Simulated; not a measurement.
# CeO2/CaF2: short-period superlattices, part 4 of 6

Aim: gap, minibands and decay constants of CeO2/CaF2 superlattices of several periods. The crystals are CeO2 fluorite(111) and CaF2 fluorite(111), on a common net of side 3.878 Å (+0.4 % and -0.5 % against typed lattice constants near PBE's). Layer spacings come from each crystal relaxed along the normal on that net, and the joins take bond lengths estimated from both crystals. The stacks are then relaxed. The first steps treat the bulk crystals alone.

PBE DFT, plane waves, PAW files (the session's first sound run).

So far, gap on the k-mesh (eV): step 3 (the bulk crystal and its band edges, strain 0.0045, crystal CeO2 fluorite(111)) 1.89; step 5 (band edges, strain -0.0047, crystal CaF2 fluorite(111)) 7.17.

### 8. Minibands and complex bands along the stacking, atomic layers of each crystal 3×9, gap between the searched band edges 2.0737 eV

This step: PBE DFT, plane waves, PAW files; complex bands by layer matching along the plane's normal.

The whole cell is now the period, so open channels are minibands and Im kz is the decay through the stack.

Input file input.yaml:

```yaml
crystal:
  lattice:
    - [3.878, 0.0, 0.0]
    - [-1.939, 3.3584465159, 0.0]
    - [1.939, -1.119482172, 12.7346022309]
  atoms:
    - { symbol: O, position: [-0.0001769647, 0.0001769647, 0.0005321095] }
    - { symbol: Ce, position: [0.312798799, 0.687201201, 0.061603603] }
    - { symbol: O, position: [0.6257745627, 0.3742254373, 0.1226750965] }
    - { symbol: F, position: [0.2487805579, 0.7512194421, 0.2536567359] }
    - { symbol: Ca, position: [0.5623580034, 0.4376419966, 0.3129246092] }
    - { symbol: F, position: [-0.1249447014, 0.1249447014, 0.3748326736] }
    - { symbol: F, position: [0.5000662545, 0.4999337455, 0.4998011566] }
    - { symbol: Ca, position: [-0.187201201, 0.187201201, 0.561603603] }
    - { symbol: F, position: [0.1255313436, 0.8744686564, 0.6234060494] }
    - { symbol: F, position: [-0.2494577006, 0.2494577006, 0.7483745324] }
    - { symbol: Ca, position: [0.0632395946, 0.9367604054, 0.8102825967] }
    - { symbol: F, position: [0.3768170401, 0.6231829599, 0.8695504701] }
kpoints:
  mp_grid: { grid: [8, 8, 2] }
scf:
  occupations: { method: fixed }
  max_iter: 120
hamiltonian:
  xc: pbe
output:
  eigenvalues: true
  transmission:
    leads: [[0, 0]]
    kpoints: [[0.0, 0.0], [-0.5, 0.0]]
    e_range: [-1.5, 3.57]
    de: 0.07
```

Run with:

```
$ dft run input.yaml --threads 4 --pin off --max-ram 10240MiB --backend cpu --events-out ev --progress --plain --runs-dir out
```

Numbers of over 12 decimals in the logs are rounded to 6 here.

What it wrote:

```text
[...]
Crystal: 12 atoms, lattice volume = 165.856 Å³
Basis set: ecut = 420 eV, 3289 PW (Γ)
Bands: 60, of which v1, the nominal top of the filled ones, is band 48 counted from 1 (47 counted from 0)
Symmetry: 4 space group operations
k-points: 42 of 128
[...]
SCF iter   1: F=—  HF=-18034.872207 eV  |F-HF|=—  |Δ(HF+E_count)|=         —  Δρ=3.93e-3  dr2=6.71e-2  ethr=1.77e-3  ⟨swp⟩=4.1  Hψ=8169  notcnv=0  defer=232
[...]
SCF iter  10: F=-18034.857683 eV  HF=-18034.857683 eV  |F-HF|=1.94e-8  |Δ(HF+E_count)|=   7.88e-8  Δρ=2.46e-6  dr2=1.22e-8  ethr=1.04e-10  ⟨swp⟩=16.7  Hψ=12512  notcnv=0
SCF 1 converged in 10 iterations: F = -18034.857683 eV  dr2 = 1.22e-8
[...]
transmission: 20 of 40 steps passed
transmission: 40 of 40 steps passed
SCF converged after 10 iterations
Free energy (F): -18034.857683 eV
[...]
Internal energy: -18034.857683 eV  (E = F + TS)
E sigma→0 (E₀):  -18034.857683 eV
Fermi energy:    6.211288 eV
[...]
--- Band table (eV; the first three rows and the last of 42) ---
  k-point 0: bands = [... 44 lower, 5.0288, 5.4586, 6.0832, 6.0832, 8.3405, 8.3405, 8.3824, 8.5923, ... 8 higher]
  k-point 1: bands = [... 44 lower, 5.0555, 5.4414, 6.0832, 6.0832, 8.3405, 8.3405, 8.3810, 8.5923, ... 8 higher]
  k-point 2: bands = [... 44 lower, 4.9261, 5.5107, 6.0748, 6.1014, 8.3385, 8.3630, 8.3923, 8.5876, ... 8 higher]
  k-point 41: bands = [... 44 lower, 5.3471, 5.7633, 5.9653, 6.0178, 8.2969, 8.3231, 8.3700, 8.4093, ... 8 higher]
--- Transmission ---
  basis      : 121 plane waves across, 20 finite elements along
  points     : 2, as listed
  energies   : 73 from -1.500000 to 3.540000 eV about the Fermi level, 0.070000 eV apart; the leads are filled to 1.042793 eV, and channels, transmission and decay are at 1.020000 eV
  crystal 0  : F6Ca3O2Ce1, at the sites [0, 0], period 12.7346 Å: whole cells are its period
    offset         : up to 0.0000 Å between an atom of the period and one for which it stands
    channels       : 0.000000e0 a spin
    conductance    : none, crystal 0 has no channel at the energies, or these end too early or step too widely for 300 K: set another output.transmission.e_range or a lower de, or, where they end at an eighth of basis.ecutwfc, a higher one
    slowest decay  : 0.5900 /Å at (0.0000, 0.0000)
```

The job ended after 13 s (4 threads of Intel Xeon Platinum 8488C (Sapphire Rapids), shared host; peak memory 0.77 GiB).

Numbers from this step:

| Item | Value |
| --- | --- |
| decay constant at the filling level, zone centre | 0.5900 Å⁻¹ |
| decay constant at the filling level, slowest listed point | 0.59 Å⁻¹ |

Lower lead, k parallel (0, 0); values up to 1.415 1/Å, a degenerate pair printed once or twice; energies at which all values exceed this have no row. Table of Im kz of the slowest decaying states by energy, zero at the highest filled level on the SCF mesh:

```csv
energy (eV),decay 1 (Å⁻¹),decay 2 (Å⁻¹),decay 3 (Å⁻¹),decay 4 (Å⁻¹)
-1.500,0.304,0.585,0.659,0.739
-1.010,0.227,0.679,0.706,0.977
-0.520,0.364,0.688,0.713,1.01
-0.030,0.498,0.627,0.720,1.05
0.530,0.560,0.726,0.815,1.13
1.020,0.590,0.703,0.747,0.889
1.510,0.620,0.651,0.772,0.954
2.000,0.507,0.697,0.814,0.817
2.490,0.523,0.718,0.900,0.971
2.980,0.451,0.684,0.783,0.857
3.470,0.455,0.697,0.853,0.872
```

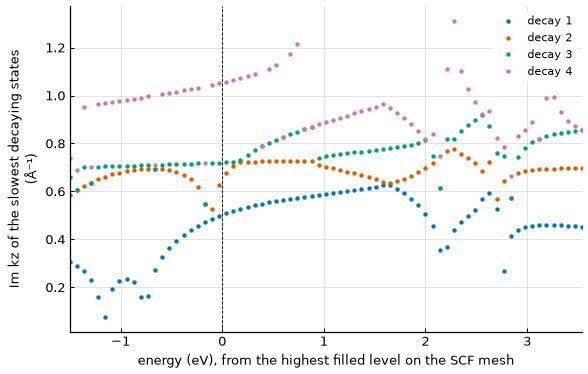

Im kz of the slowest decaying states, plotted against energy.

Lower lead, k parallel (-0.5, 0); values up to 1.415 1/Å, a degenerate pair printed once or twice; energies at which all values exceed this have no row. Table of Im kz of the slowest decaying states by energy, zero at the highest filled level on the SCF mesh:

```csv
energy (eV),decay 1 (Å⁻¹),decay 2 (Å⁻¹),decay 3 (Å⁻¹),decay 4 (Å⁻¹)
-1.500,0.310,0.586,0.633,0.683
-1.010,0.368,0.501,0.696,0.718
-0.520,0.552,0.646,0.780,0.784
-0.030,0.603,0.737,0.836,0.960
0.530,0.702,0.711,0.859,0.879
1.020,0.725,0.765,0.872,0.974
1.510,0.744,0.799,0.860,0.919
2.000,0.720,0.761,0.786,0.790
2.490,0.634,0.678,0.835,0.847
2.980,0.493,0.699,0.717,1.01
3.470,0.654,0.720,0.754,0.934
```

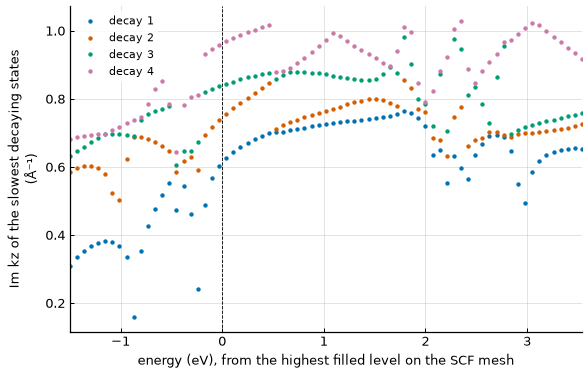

Im kz of the slowest decaying states, plotted against energy.

At +1.02 eV, the grid energy nearest the filling level (the middle of the gap on the SCF mesh), the slowest state at the listed wavevectors decays with κ = 0.59 Å⁻¹, its amplitude falling by e over 1.7 Å.

### 9. Relaxing the interfaces, stack CeO2 3 / CaF2 12, atomic layers of each crystal 3×12

This step: PBE DFT, plane waves, PAW files.

System of this step: CeO2 (3) / CaF2 (12). The cell holds 15 atoms: 2 O, 1 Ce, 8 F and 4 Ca. Cell: a = 3.878 Å, b = 3.878 Å, c = 16.089 Å, α = 83.1°, β = 96.9°, γ = 120.0°. Regions: 0: CeO2, 3 atoms (2 O and 1 Ce); 1: CaF2, 12 atoms (8 F and 4 Ca). The structure's axis is c.

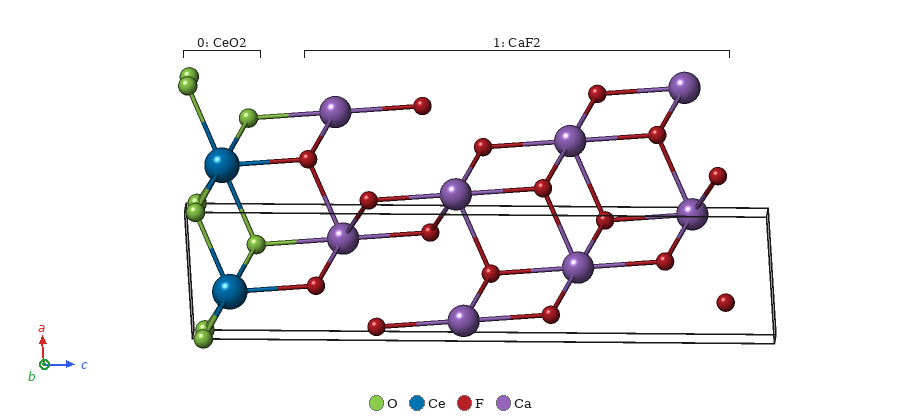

The cell of this step (oxygen green, cerium blue, fluorine red, calcium purple). Bonds to atoms that aren't drawn are left out. 2×1×1 cells are drawn. Some periodic images of atoms are drawn too.

The stack is relaxed at a fixed cell, since the spacings at the joins were only estimated. The total length stays as laid.

Input file input.yaml:

```yaml
crystal:
  lattice:
    - [3.878, 0.0, 0.0]
    - [-1.939, 3.3584465159, 0.0]
    - [-1.939, 1.119482172, 15.9323803571]
  atoms:
    - { symbol: O, position: [0.0, 0.0, 0.0] }
    - { symbol: Ce, position: [0.3497463941, 0.6502536059, 0.0492391822] }
    - { symbol: O, position: [0.6994927882, 0.3005072118, 0.0984783645] }
    - { symbol: F, position: [0.3992403584, 0.6007596416, 0.1977210753] }
    - { symbol: Ca, position: [0.7493917059, 0.2506082941, 0.2481751176] }
    - { symbol: F, position: [0.0995430533, -0.0995430533, 0.29862916] }
    - { symbol: F, position: [0.7994768172, 0.2005231828, 0.3984304517] }
    - { symbol: Ca, position: [0.1496281647, -0.1496281647, 0.448884494] }
    - { symbol: F, position: [0.4997795121, 0.5002204879, 0.4993385364] }
    - { symbol: F, position: [0.199713276, -0.199713276, 0.5991398281] }
    - { symbol: Ca, position: [0.5498646235, 0.4501353765, 0.6495938704] }
    - { symbol: F, position: [0.9000159709, 0.0999840291, 0.7000479128] }
    - { symbol: F, position: [0.5999497348, 0.4000502652, 0.7998492045] }
    - { symbol: Ca, position: [0.9501010823, 0.0498989177, 0.8503032469] }
    - { symbol: F, position: [0.3002524297, -0.3002524297, 0.9007572892] }
kpoints:
  mp_grid: { grid: [8, 8, 2] }
scf:
  occupations: { method: fixed }
  max_iter: 120
hamiltonian:
  xc: pbe
output:
  eigenvalues: false
  forces: true
relax:
  f_tol: 0.02
  max_steps: 40
```

What it wrote:

```text
[...]
Crystal: 15 atoms, lattice volume = 207.504 Å³
Basis set: ecut = 420 eV, 4121 PW (Γ), exchange–correlation on 54×54×216 points (8 copies of the dense FFT grid, shifted against one another)
Bands: 75, of which v1, the nominal top of the filled ones, is band 60 counted from 1 (59 counted from 0)
Symmetry: 4 space group operations
k-points: 42 of 128
[...]
SCF iter   1: F=—  HF=-21474.635004 eV  |F-HF|=—  |Δ(HF+E_count)|=         —  Δρ=3.43e-3  dr2=6.34e-2  ethr=1.77e-3  ⟨swp⟩=4.1  Hψ=9825  notcnv=0  defer=354
[...]
SCF iter   7: F=-21474.622729 eV  HF=-21474.622728 eV  |F-HF|=2.72e-7  |Δ(HF+E_count)|=   7.06e-6  Δρ=4.05e-5  dr2=4.09e-6  ethr=8.33e-9  ⟨swp⟩=3.1  Hψ=13163  notcnv=0
SCF 1 converged in 7 iterations: F = -21474.622729 eV  dr2 = 4.09e-6
[...]
relax step   1: F+E_penalty+E_count = -21474.62272856 eV  Δ(F+E_penalty+E_count) = +0.000e0 eV  max|allowed force component| = 5.850e-1 eV/Å  Δτ_max = 0.0000 Å  (7 SCF iters, dr2 threshold 1.00e-5 eV, accepted)
[...]
SCF iter   6: F=-21474.664189 eV  HF=-21474.664194 eV  |F-HF|=4.29e-6  |Δ(HF+E_count)|=   2.20e-5  Δρ=5.32e-5  dr2=1.09e-5  ethr=1.78e-8  ⟨swp⟩=3.4  Hψ=11956  notcnv=0
SCF 2 converged in 6 iterations: F = -21474.664189 eV  dr2 = 1.09e-5
relax step   2: F+E_penalty+E_count = -21474.66418927 eV  Δ(F+E_penalty+E_count) = -4.146e-2 eV  max|allowed force component| = 1.798e-1 eV/Å  Δτ_max = 0.0906 Å  (6 SCF iters, dr2 threshold 2.14e-5 eV, accepted)
SCF iter   1: F=—  HF=-21474.669916 eV  |F-HF|=—  |Δ(HF+E_count)|=         —  Δρ=1.82e-3  dr2=1.08e-2  ethr=2.74e-5  ⟨swp⟩=3.2  Hψ=6189  notcnv=0  defer=398
[...]
SCF iter   7: F=-21474.667493 eV  HF=-21474.667493 eV  |F-HF|=1.42e-7  |Δ(HF+E_count)|=   5.75e-7  Δρ=1.44e-5  dr2=5.10e-7  ethr=1.68e-9  ⟨swp⟩=4.0  Hψ=10569  notcnv=0
SCF 3 converged in 7 iterations: F = -21474.667493 eV  dr2 = 5.10e-7
relax step   3: F+E_penalty+E_count = -21474.66749257 eV  Δ(F+E_penalty+E_count) = -3.303e-3 eV  max|allowed force component| = 1.097e-1 eV/Å  Δτ_max = 0.0204 Å  (7 SCF iters, dr2 threshold 2.02e-6 eV, accepted)
[...]
relax step   4: F+E_penalty+E_count = -21474.66894688 eV  Δ(F+E_penalty+E_count) = -1.454e-3 eV  max|allowed force component| = 1.108e-2 eV/Å  Δτ_max = 0.0116 Å  (6 SCF iters, dr2 threshold 1.14e-6 eV, accepted)
[...]
SCF iter   4: F=-21474.668947 eV  HF=-21474.668947 eV  |F-HF|=1.82e-8  |Δ(HF+E_count)|=   1.87e-9  Δρ=4.65e-6  dr2=5.33e-8  ethr=8.33e-11  ⟨swp⟩=3.0  Hψ=11599  notcnv=0
SCF 5 converged in 4 iterations: F = -21474.668947 eV  dr2 = 5.33e-8
relax step   5: F+E_penalty+E_count = -21474.66894708 eV  Δ(F+E_penalty+E_count) = -2.040e-7 eV  max|allowed force component| = 1.111e-2 eV/Å  Δτ_max = 0.0000 Å  (4 SCF iters, accepted)
SCF converged after 4 iterations
Free energy (F): -21474.668947 eV
[...]
Internal energy: -21474.668947 eV  (E = F + TS)
E sigma→0 (E₀):  -21474.668947 eV
Fermi energy:    5.927818 eV
[...]
--- Forces (eV/Å), atoms counted from 1 ---
  atom   1  O      0.00000085    -0.00000049     0.00285029
  atom   2  Ce     0.00000000     0.00000000     0.00000000
  atom   3  O     -0.00000085     0.00000049    -0.00285029
  atom   4  F     -0.00000011     0.00000006     0.00728158
  atom   5  Ca    -0.00000055     0.00000032    -0.00470321
  atom   6  F     -0.00000021     0.00000012     0.01111499
  atom   7  F     -0.00000041     0.00000024    -0.00740450
  atom   8  Ca     0.00000039    -0.00000022    -0.00048119
  atom   9  F      0.00000015    -0.00000009     0.00911258
  atom  10  F     -0.00000015     0.00000009    -0.00911258
  atom  11  Ca    -0.00000039     0.00000022     0.00048119
  atom  12  F      0.00000041    -0.00000024     0.00740450
  atom  13  F      0.00000021    -0.00000012    -0.01111499
  atom  14  Ca     0.00000055    -0.00000032     0.00470321
  atom  15  F      0.00000011    -0.00000006    -0.00728158
  max |Σ_I F_I| component: 0.00e0 eV/Å
--- Relaxed structure (5 steps of the walk, 5 accepted, 0 SCFs on fresh bases) ---
  F+E_penalty+E_count = -21474.66894708 eV   max|allowed force component| = 1.111e-2 eV/Å
  atoms:
    - { symbol: O, position: [0.00011867, -0.00011867, 0.000355726] }
    - { symbol: Ce, position: [0.349746, 0.650254, 0.04923918224] }
    - { symbol: O, position: [0.699374, 0.300626, 0.098123] }
    - { symbol: F, position: [0.400991, 0.599009, 0.202972] }
    - { symbol: Ca, position: [0.750170, 0.249830, 0.250509] }
    - { symbol: F, position: [0.100058, -0.100058, 0.300174] }
    - { symbol: F, position: [0.800064, 0.199936, 0.400193] }
    - { symbol: Ca, position: [0.149928, -0.149928, 0.449784] }
    - { symbol: F, position: [0.499823, 0.500177, 0.499469] }
    - { symbol: F, position: [0.199670, -0.199670, 0.599009] }
    - { symbol: Ca, position: [0.549565, 0.450435, 0.648694] }
    - { symbol: F, position: [0.899429, 0.100571, 0.698286] }
    - { symbol: F, position: [0.599435, 0.400565, 0.798304] }
    - { symbol: Ca, position: [0.949323, 0.050677, 0.847969] }
    - { symbol: F, position: [0.298502, -0.298502, 0.895506] }
[...]
```

Elapsed: 20 s, on 4 threads; peak memory 1 GiB.

The steps of the relaxation:

```csv
step,energy less that of the first step (eV),largest force component (eV/Å)
1,0.0000,0.5850
2,-0.0415,0.1798
3,-0.0448,0.1097
4,-0.0462,0.0111
5,-0.0462,0.0111
```

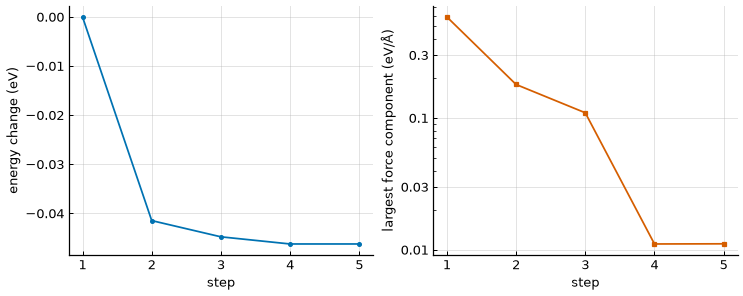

Energy and largest force along the relaxation.

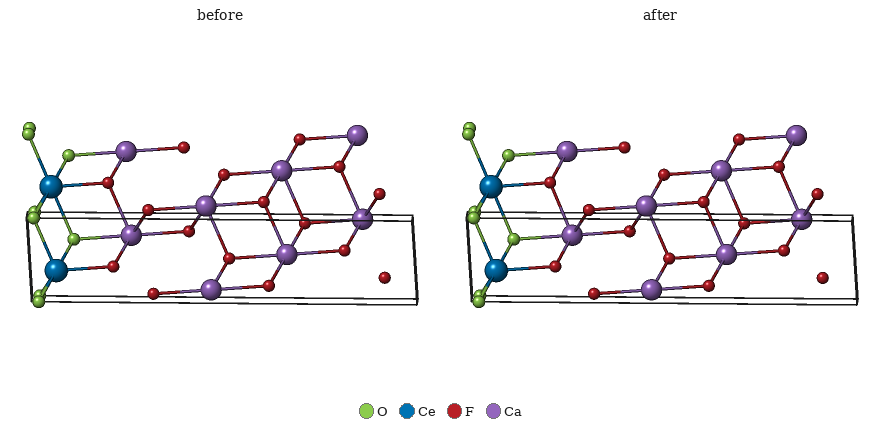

Before and after, at one scale. Bonds to atoms that aren't drawn are left out.

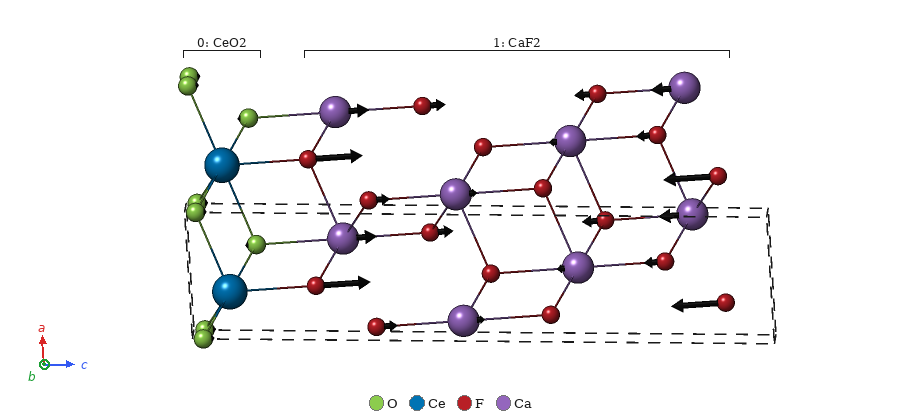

Displacements in the relaxation, exaggerated; the longest in the cell stands for 0.08 Å. Bonds to atoms that aren't drawn are left out. 2×1×1 cells are drawn. Some periodic images of atoms are drawn too.

The atoms that moved most (Å):

```csv
atom,dx,dy,dz,length
F15,0.000,0.000,-0.084,0.084
F4,0.000,0.000,0.084,0.084
Ca14,0.000,0.000,-0.037,0.037
Ca5,0.000,0.000,0.037,0.037
F12,0.000,0.000,-0.028,0.028
F7,0.000,0.000,0.028,0.028
F13,0.000,0.000,-0.025,0.025
F6,0.000,0.000,0.025,0.025
```

This step gave:

* free energy: -21474.6689 eV
* Fermi energy: 5.928 eV

The largest force component on a free atom ends at 0.011 eV/Å.

[end of part 4 of 6]

[Logs are printed without paths, hosts, clocks, repeated set-up lines and the standing remarks that a program may print on its own settings, such as how far it seeks lower states.]

[Hosts, paths, dates, database ids (printed as entryN), source tags and the programs' standing remarks are cut or masked in the printed files.]
